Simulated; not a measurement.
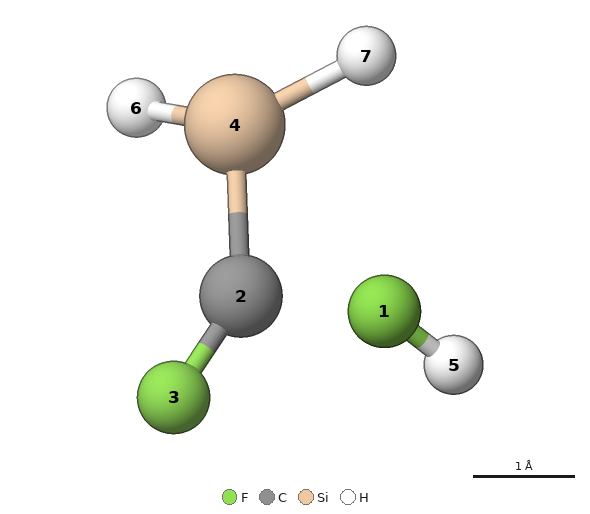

The atoms are numbered. Charge +1, singlet. Computed geometry: PBE-D4/def2-SVP optimisation. No frequency run is at hand to confirm it as a minimum.

Estimate the angles F3–C2–Si4, C2–Si4–H6, C2–Si4–H7, H6–Si4–H7.

```json
{"angle": "F3–C2–Si4", "degrees": "145.5"}
{"angle": "C2–Si4–H6", "degrees": "108.8"}
{"angle": "C2–Si4–H7", "degrees": "113.4"}
{"angle": "H6–Si4–H7", "degrees": "125.6"}
```

Run time: the calculation behind this (7 atoms in its input) needed 30 s of wall time on 2 threads of Arm Neoverse V2. The host was shared with other jobs. The program was a development build.
